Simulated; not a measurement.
**BFH3NO2Si (SMILES NB1O[Si]1(O)F): density, localisation and related maps**

The calculation's input:

```
crystal:
  periodic: [false, false, false]
  atoms:
    - { symbol: "N", position_ang: [0.5739, -2.069, -0.144] }
    - { symbol: B, position_ang: [0.7187, -0.5427, -0.4141] }
    - { symbol: O, position_ang: [1.235, 0.746, 0.022] }
    - { symbol: Si, position_ang: [-0.1757, 1.2124, -0.5057] }
    - { symbol: O, position_ang: [-1.1605, 1.7311, 0.8308] }
    - { symbol: F, position_ang: [-0.0536, 2.3204, -1.7636] }
    - { symbol: H, position_ang: [1.0408, -2.2393, 0.7452] }
    - { symbol: H, position_ang: [-0.4569, -2.1514, 0.0042] }
    - { symbol: H, position_ang: [-1.6332, 0.9463, 1.2081] }
basis:
  gaussian: { orbitals: def2-SVP }
hamiltonian:
  xc: b3lyp
  dispersion: d4
relax:
  f_tol: 0.015
  max_steps: 40
output:
  orbitals: {}
```

Launched as:

```sh
dft run input.yaml --threads 2 --pin off --max-ram 3072MiB --backend cpu --events-out ev --progress --plain --runs-dir out
```

The fields are those of the relaxed geometry.

Theory: RKS B3LYP-D4/def2-SVP.

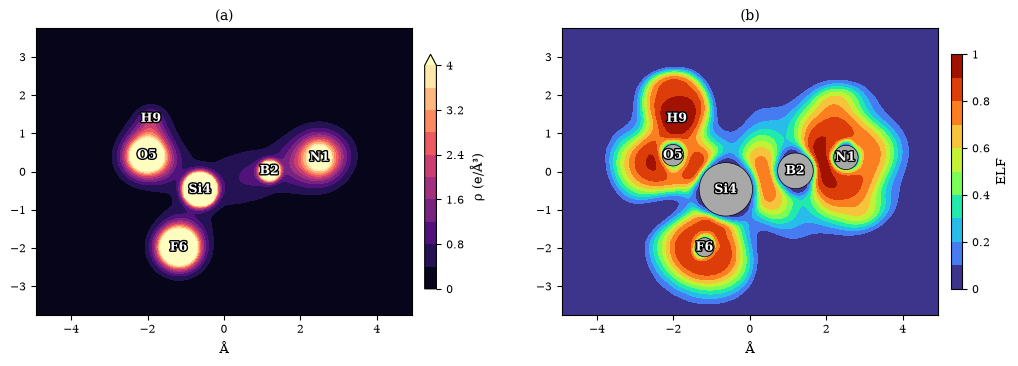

Figure 1. (a) electron density; (b) ELF on the plane of atoms Si4, O5 and H9. Grey discs cover the atomic cores in the ELF map.

> Read the bonding off the picture.

- The plane passes through N, B, Si, O, F and H nuclei.
- B–N (1.39 Å): ρ is about 2 e/Å³ halfway; the ELF peaks at about 0.95 between the atoms; a polar covalent bond.
- Si–F (1.61 Å): ρ at the midpoint is about 1 e/Å³; the ELF peaks at about 0.85 in the valence shell of F, 0.6 Å from its nucleus, and is about 0.45 at the midpoint.
- Si–O (1.65 Å): ρ at the midpoint is about 1.1 e/Å³; the ELF peaks at about 0.85 between the atoms; a shared but strongly polarised pair.
- Si–B (1.89 Å): the density is about 0.74 e/Å³ at the midpoint; the ELF peaks at about 0.70 between the atoms.
- O–H (0.96 Å): ρ at the midpoint is about 3.6 e/Å³; the ELF climbs to about 1 towards the hydrogen, as it does in any bond to H: an ordinary covalent bond to hydrogen.
- The ELF also peaks beside F6 and O5, away from the bonds: lone-pair regions.

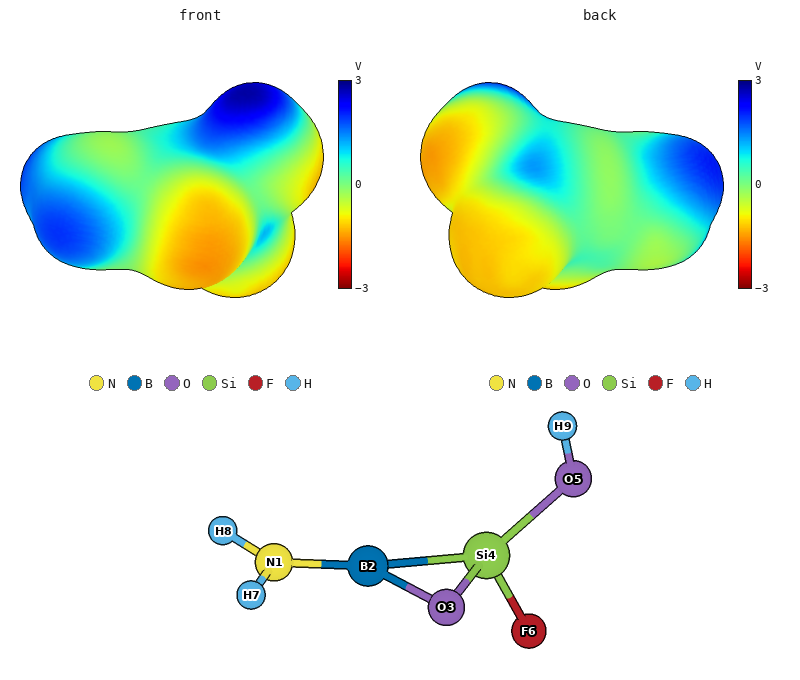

Figure 2. The molecular electrostatic potential painted on the density surface at 0.002 e/bohr³, seen from the front and from behind; red is negative and blue positive. The bare structure is drawn below in the same view.

> Which sites attract a positive test charge, and which a negative one?

A positive charge is drawn to the negative regions and a negative charge to the positive ones. The most negative region (about −1.5 V, or −35 kcal/mol for a unit charge) lies over O3, the most positive (about +2.7 V, or +62 kcal/mol for a unit charge) over H9. O3 is a likely acceptor of a hydrogen bond.

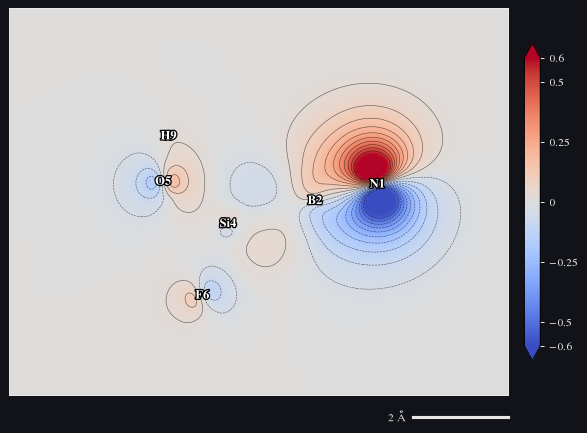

Figure 3. The HOMO−1 on the plane of atoms O5, Si4 and F6 (values in Å⁻³ᐟ²; the overall sign is arbitrary).

> Where does this orbital lie, and at what energy?

Its weight (Hirshfeld) is mainly on N1 (about 55 %), O3 (about 20 %) and B2 (about 10 %). Its energy is −7.97 eV.

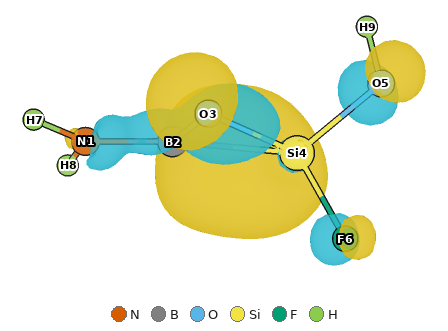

Figure 4. The HOMO at ±0.15 Å⁻³ᐟ² (yellow and cyan are the two phases), seen at a tilt.

> Where does this orbital lie, and at what energy?

By Hirshfeld shares it lies mainly on Si4 (about 30 %), O3 (about 25 %), B2 (about 25 %) and O5 (about 5 %). Its energy is −6.71 eV.

The B3LYP-D4/def2-SVP relaxation behind this (9 atoms in its input) took 44 s (wall time) on 2 threads of Arm Neoverse V1, with a peak memory of 0.22 GiB. The host was shared, and the program was a development build.
